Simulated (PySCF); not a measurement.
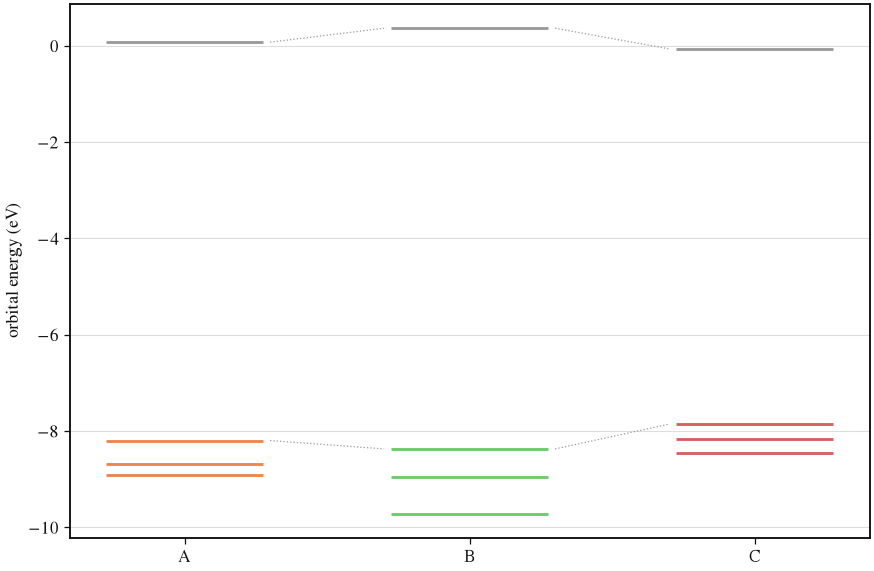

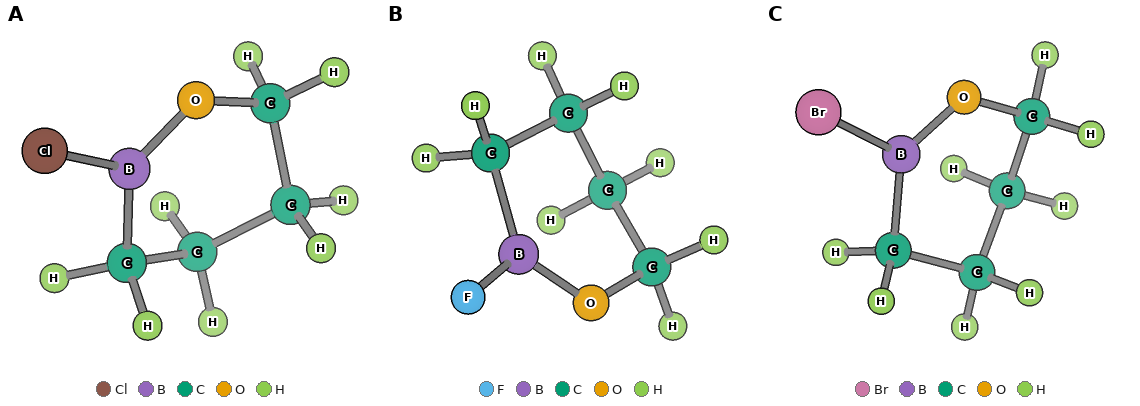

Related molecules: A is C₄H₈BClO, SMILES ClB1CCCCO1; B is C₄H₈BFO, SMILES FB1CCCCO1; C is C₄H₈BBrO, SMILES BrB1CCCCO1. Frontier orbital energies, PBE0/def2-SVPD, PySCF, at a GFN2-xTB geometry (no frequency check); drawn are at most three filled levels and, in grey, the LUMO with any level within 0.03 eV of it; dotted lines join the HOMOs and the LUMOs.

What does the change do to the frontier levels?

Answer. From A to B the HOMO falls by 0.17 eV and the LUMO rises by 0.29 eV, so the separation goes from 8.27 to 8.74 eV. From A to C the HOMO rises by 0.34 eV and the LUMO falls by 0.14 eV, so the separation goes from 8.27 to 7.79 eV.

Caveats, for all or some of the runs: empty levels above zero depend strongly on the basis; one conformer of a flexible molecule; spin-orbit coupling is left out, and with Br it can shift these levels and split any degenerate set; the tight-binding geometry is rougher than a DFT one and adds to the error.

Time and hardware: 3 timed runs behind this (TDDFT PBE0/def2-SVPD; inputs of 15 atoms) took 76 s to 1.7 min of wall time each, on one thread of Arm Neoverse N1. The hosts were shared, so the times are rough.
